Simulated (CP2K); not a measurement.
# Two attempts at C4H5 (SMILES C[C]1C=C1)

Wanted: energy and forces of C4H5, MNDOD.

The calculation is run with CP2K 2026.2.

4 further runs of the same task are left out: 1 that didn't finish, 3 set aside as unsound or not needed.

## (1) The molecule

C4H5 has 9 atoms, charge 0, and is taken as a doublet. As SMILES, `C[C]1C=C1`. The coordinates come from a GFN2-xTB relaxation.

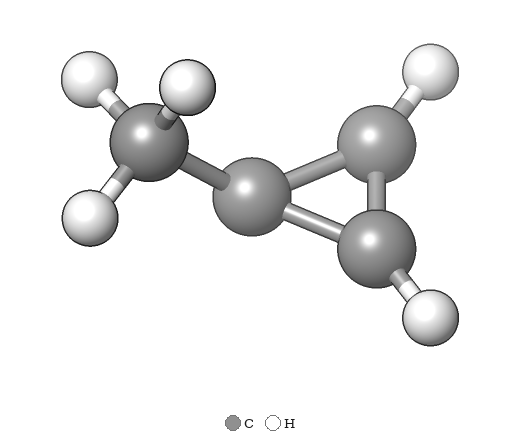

The structure, seen from a chosen angle (carbon grey, hydrogen white).

## (2) Try one

run.inp

```
&FORCE_EVAL
    METHOD QUICKSTEP
    &DFT
        CHARGE 0
        MULTIPLICITY 2
        LSD T
        &QS
            METHOD MNDOD
            EPS_DEFAULT 1.0E-10
            &SE
                &COULOMB
                    CUTOFF [angstrom] 50
                    RC_RANGE [angstrom] 0
                &END
                &EXCHANGE
                    CUTOFF [angstrom] 50
                    RC_RANGE [angstrom] 0
                &END
            &END
        &END
        &POISSON
            PERIODIC NONE
            POISSON_SOLVER ANALYTIC
        &END
        &SCF
            SCF_GUESS ATOMIC
            EPS_SCF 1.0E-07
            MAX_SCF 5
            ADDED_MOS 8
            &DIAGONALIZATION
                ALGORITHM STANDARD
            &END
            &MIXING
                METHOD DIRECT_P_MIXING
                ALPHA 0.4
            &END
        &END
        &PRINT
            &MOMENTS
                PERIODIC F
                REFERENCE COM
                MAX_MOMENT 1
            &END
            &MO ON
                ENERGIES T
                OCCUPATION_NUMBERS T
                NDIGITS 6
                &EACH
                    QS_SCF 0
                &END
                ADD_LAST NUMERIC
            &END
            &HIRSHFELD OFF
            &END
        &END
    &END
    &SUBSYS
        &CELL
            ABC [angstrom] 10.5 12.4 11.5
            PERIODIC NONE
        &END
        &COORD
            UNIT bohr
            C      0.7339318     2.1349181    -0.9951109
            C     -0.9038182    -0.1139316    -0.5620990
            C     -0.2323607    -2.7472460     0.0139273
            C     -1.4886695    -1.4941687     1.7757378
            H      1.3517967     2.1932161    -2.9571190
            H     -0.3106143     3.8607483    -0.5886119
            H      2.4201156     2.1023203     0.2106289
            H      0.6967042    -4.4465256    -0.5265155
            H     -2.2670855    -1.4893310     3.6291812
        &END
        &TOPOLOGY
            &CENTER_COORDINATES
            &END
        &END
    &END
    &PRINT
        &FORCES ON
        &END
    &END
&END
&GLOBAL
    PROJECT run
    RUN_TYPE ENERGY_FORCE
    PRINT_LEVEL MEDIUM
&END
```

Run with:

```console
$ OMP_NUM_THREADS=1 cp2k.psmp run.inp > run.out
```

What it wrote:

```text
CP2K| version string:                                       CP2K version 2026.2
 CP2K| Input file name                                                   run.inp

[... 144 lines left out ...]
  Step     Update method      Time    Convergence         Total energy    Change
[... 14 lines left out ...]
  Total energy [eV]:                                         -547.34473874595062
[... 2 lines left out ...]
  Heat of formation [kcal/mol]:                               810.06665072590181
[... 5 lines left out ...]
 *  \___/     SCF run NOT converged. To continue the calculation regardless,   *
 *    |             please set the keyword IGNORE_CONVERGENCE_FAILURE.         *
[... 5 lines left out ...]
 ===== Routine Calling Stack =====

            4 scf_env_do_scf
            3 qs_energies
            2 qs_forces
            1 CP2K

Program received signal SIGABRT: Process abort signal.

Backtrace for this error:
#0  0x4f46eff9f957 in ???
#1  0x4f4710854cac in __pthread_kill_implementation
#2  0x4f47107fbfb7 in raise
#3  0x4f47107e5d37 in abort
#4  0x4f46f0672d83 in ???
#5  0x4f46f0674297 in ???
#6  0x4f46f15499ab in ???
#7  0x4f46f1553c7b in ???
#8  0x4f46f13c555b in ???
#9  0x4f46f0254d13 in ???
#10  0x4f46f004a0cf in ???
#11  0x4f46f092745f in ???
#12  0x4f46f0929d0b in ???
#13  0x4f46f0040db3 in ???
#14  0x4f46f003ef13 in ???
#15  0x4f47107e6573 in __libc_start_call_main
#16  0x4f47107e6657 in __libc_start_main_impl
#17  0x4f46f003f06f in ???
#18  0xffffffffffffffff in ???
```

Run time: 0.34 s. Hardware: 1 thread of Arm Neoverse N1, shared host; peak memory 0.14 GiB.

## (3) Diagnosis

The run stopped without converging.

The log says `\___/     SCF run NOT converged. To continue the calculation regardless,`. The fault: few scf steps. Among its listed settings the sound run differs in this, and the input shows the rest: iteration cap 80 in place of 5.

## (4) Second attempt

mol.inp

```
&global
   project_name mol
   run_type ENERGY_FORCE
   print_level MEDIUM
&end

&force_eval
   method QS
   &dft
      multiplicity 2
      unrestricted_kohn_sham T
      &qs
         method MNDOD
         eps_default 1.0E-10
         &se
            &coulomb
               cutoff [angstrom] 50
               rc_range [angstrom] 0
            &end
            &exchange
               cutoff [angstrom] 50
               rc_range [angstrom] 0
            &end
         &end
      &end
      &poisson
         periodic NONE
         poisson_solver ANALYTIC
      &end
      &scf
         scf_guess ATOMIC
         eps_scf 1.0E-07
         max_scf 80
         added_mos 8
         &diagonalization
            algorithm STANDARD
         &end
         &mixing
            method DIRECT_P_MIXING
            alpha 0.4
         &end
      &end
      ! extra output
      &print
         &moments
            periodic F
            reference COM
            max_moment 1
         &end
         &mo ON
            energies T
            occupation_numbers T
            ndigits 6
            &each
               qs_scf 0
            &end
            add_last NUMERIC
         &end
         &hirshfeld OFF
         &end
      &end
   &end
   ! structure
   &subsys
      ! box in angstrom
      &cell
         abc 10.5 12.4 11.5
         periodic NONE
      &end
      &coord
         UNIT bohr
         C      0.7339318     2.1349181    -0.9951109
         C     -0.9038182    -0.1139316    -0.5620990
         C     -0.2323607    -2.7472460     0.0139273
         C     -1.4886695    -1.4941687     1.7757378
         H      1.3517967     2.1932161    -2.9571190
         H     -0.3106143     3.8607483    -0.5886119
         H      2.4201156     2.1023203     0.2106289
         H      0.6967042    -4.4465256    -0.5265155
         H     -2.2670855    -1.4893310     3.6291812
      &end
      &topology
         &center_coordinates
         &end
      &end
   &end
   ! extra output
   &print
      &forces ON
      &end
   &end
&end
```

Run with:

```console
$ OMP_NUM_THREADS=1 cp2k.psmp -i mol.inp -o mol.out
```

What it wrote:

```text
CP2K| version string:                                       CP2K version 2026.2
[...]
 GLOBAL| Method name                                                        CP2K
[...]
 GLOBAL| Run type                                                   ENERGY_FORCE
[...]
                             - Atoms:                                          9
[...]
                             - Spherical basis functions:                     21
[...]
 Number of electrons:                                                         11
[...]
     1 P_Mix/Diag. 0.40E+00    0.0     0.40570127       -14.3654708119 -1.44E+01
[...]
    36 DIIS/Diag.  0.18E-06    0.0     0.00000005       -21.2483814706 -4.12E-13
  *** SCF run converged in    36 steps ***
  Core-core repulsion energy [eV]:                           1225.45978930378283
  Core Hamiltonian energy [eV]:                              -878.87669784140587
  Two-electron integral energy [eV]:                        -1849.56191197973067
  Electronic energy [eV]:                                   -1803.65765383127109
  Total energy [eV]:                                         -578.19786452748838
  Atomic reference energy [eV]:                               582.47255064571527
  Heat of formation [kcal/mol]:                                98.57661150593141
[...]
 SE_DIPOLE| Moment [Debye]         -0.61702140       0.62727339      -0.88732961
 SE_DIPOLE| Derivative [a.u.]       0.00000000       0.00000000       0.00000000
 ENERGY| Total FORCE_EVAL ( QS ) energy [hartree]            -21.248381470616771
 FORCES| Atomic forces [hartree/bohr]
 FORCES|   Atom     x               y               z               |f|
 FORCES|      1 -2.61911032E-02 -1.55191218E-02 -7.62899996E-03   3.13850071E-02
 FORCES|      2  3.72882362E-02  1.19913176E-02  1.78494236E-02   4.30442351E-02
 FORCES|      3  9.27668119E-03 -2.32823341E-02 -2.18536528E-02   3.32521583E-02
 FORCES|      4 -2.25707459E-02  8.58031814E-03  2.28119345E-02   3.32181394E-02
 FORCES|      5  5.50145032E-03  1.37939122E-03 -1.56396408E-02   1.66363169E-02
 FORCES|      6 -7.56678127E-03  1.44638727E-02  3.01096189E-03   1.65989664E-02
 FORCES|      7  8.39658604E-03 -1.63681089E-03  7.07187290E-03   1.10992429E-02
 FORCES|      8 -8.28490372E-04  8.39811856E-04 -4.59691929E-03   4.74587686E-03
 FORCES|      9 -3.30583299E-03  3.18355526E-03 -1.02498010E-03   4.70256738E-03
 FORCES| Sum     3.60822483E-16 -8.04911693E-16  9.71445147E-16
 FORCES| Total atomic force                                       1.31216667E-15
[...]
```

Wall time 0.48 s (1 thread of Arm Neoverse N1, shared host); peak memory 0.14 GiB.

## (5) Outcome

Level: MNDOD.

| quantity | value |
| --- | --- |
| total energy | -21.24838 Eh |
| dipole moment | 1.25 D |
| HOMO energy (highest over α and β) | -8.64 eV |
| LUMO energy (lowest over α and β) | 0.73 eV |
| heat of formation at this unrelaxed shape | 98.6 kcal/mol |
| largest force on an atom | 2.213 eV/Å |

**Reading.** The largest force is 2.21 eV/Å: the shape isn't a stationary point for this species at this level.
